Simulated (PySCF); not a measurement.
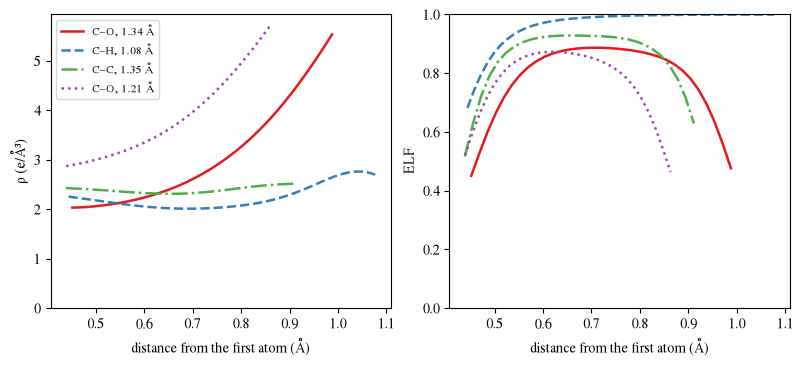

Figure. C6H6O2. Electron density and electron localisation function along straight lines between neighbouring atoms. The curves leave out the atomic cores.

Geometry: PBE0-D3(BJ)/def2-TZVP.

Level of theory: PySCF, PBE0/pcSseg-2, SCF density, gas phase, non-relativistic.

```yaml
atoms:
  - { symbol: C, position_ang: [-2.1356, -0.0501, -0.4410] }
  - { symbol: C, position_ang: [-1.0876, 0.8101, 0.2099] }
  - { symbol: O, position_ang: [-1.3571, 1.8797, 0.7106] }
  - { symbol: C, position_ang: [0.2915, 0.2952, 0.2100] }
  - { symbol: C, position_ang: [0.8152, -0.9257, -0.3303] }
  - { symbol: C, position_ang: [2.1379, -0.9178, -0.0602] }
  - { symbol: O, position_ang: [2.4761, 0.2141, 0.6098] }
  - { symbol: C, position_ang: [1.3576, 0.9338, 0.7673] }
  - { symbol: H, position_ang: [-2.1443, -1.0485, 0.0041] }
  - { symbol: H, position_ang: [-1.9106, -0.1729, -1.5045] }
  - { symbol: H, position_ang: [-3.1119, 0.4155, -0.3261] }
  - { symbol: H, position_ang: [0.2759, -1.6989, -0.8533] }
  - { symbol: H, position_ang: [2.9429, -1.6039, -0.2625] }
  - { symbol: H, position_ang: [1.4440, 1.8741, 1.2855] }
```

Q: Compare the contacts.

A: C–O (1.34 Å): ρ is about 2.5 e/Å³ halfway; the ELF peaks at about 0.90 between the atoms (a polar covalent bond).
C–H (1.08 Å): ρ is about 2.1 e/Å³ halfway; the ELF climbs to about 1 towards the hydrogen, as it does in any bond to H; a covalent bond by its length.
C–C (1.35 Å): ρ at the midpoint is about 2.3 e/Å³; the ELF peaks at about 0.95 between the atoms (localised, covalent bonding).
C–O (1.21 Å): the density is about 3.4 e/Å³ at the midpoint; the ELF peaks at about 0.85 between the atoms; a short, multiple covalent bond.

The PBE0/pcSseg-2 NMR shielding run behind this (14 atoms in its input) took 95 s of wall time on one thread of Arm Neoverse V1, with a peak memory of 1.6 GiB. The host was shared with other jobs, which can slow a run.
